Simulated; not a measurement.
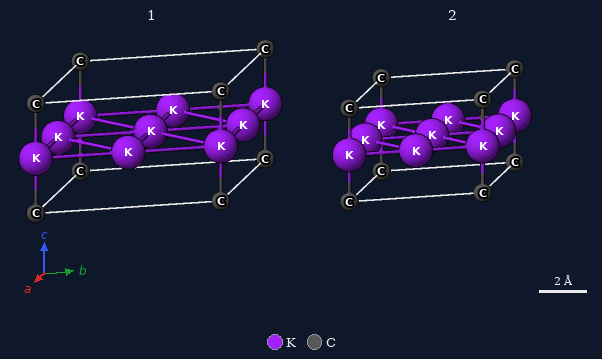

Two geometries of solid K₄C (a generated structure, set up in P6/mmm) (coarse preliminary run), drawn at one scale. One is the start of a relaxation, the other its converged end. Style: ball-and-stick. Shown: the cell of the calculation, slightly off an axis.

Theory: DFT PBE, scalar-relativistic, plane waves, PAW. (plane-wave cutoff 420 eV; k-point mesh 3 × 3 × 4; occupations gaussian; smearing width 0.1 eV; no spin polarisation; cell and atoms relaxed; force threshold 0.04 eV/Å; at most 70 steps)

Question: Which of the two is the end point?

Answer: Structure 1 is the relaxed one. The atoms keep their places relative to the cell (all moves are under 0.005 Å). The drawn cell changes as follows: a = b 6.000 → 8.321 Å (+38.7 %), c 4.127 → 4.861 Å (+17.8 %); the volume changes by +126.6 %. Among the contacts that change: K–K 3.000 → 4.161 Å, C–K 2.063 → 2.430 Å. The space group stays P6/mmm (No. 191). After 9 accepted moves (11 points after the start) the energy has fallen by 761 meV per atom. All forces vanish by symmetry, so only the cell relaxes. Pressure: 11.64 GPa at the start and 0.08 GPa at the end. At 2 points the geometry stayed and the basis and grid were re-selected for the new cell (energy shift of 67.4 meV per atom at most each time).

Limits of the set-up: the k-point mesh may be coarse for a cell with partly filled bands.

Time and hardware: the PBE cell relaxation behind this (5 atoms in its input) took 25 s of wall time on one thread of Arm Neoverse V2, with a peak memory of 0.45 GiB. Launch command: `dft run input.yaml --threads 1 --pin off --max-ram 2048MiB --backend cpu --events-out ev --progress --plain --runs-dir out`. The host was shared, so the time is rough. The program was a development build.
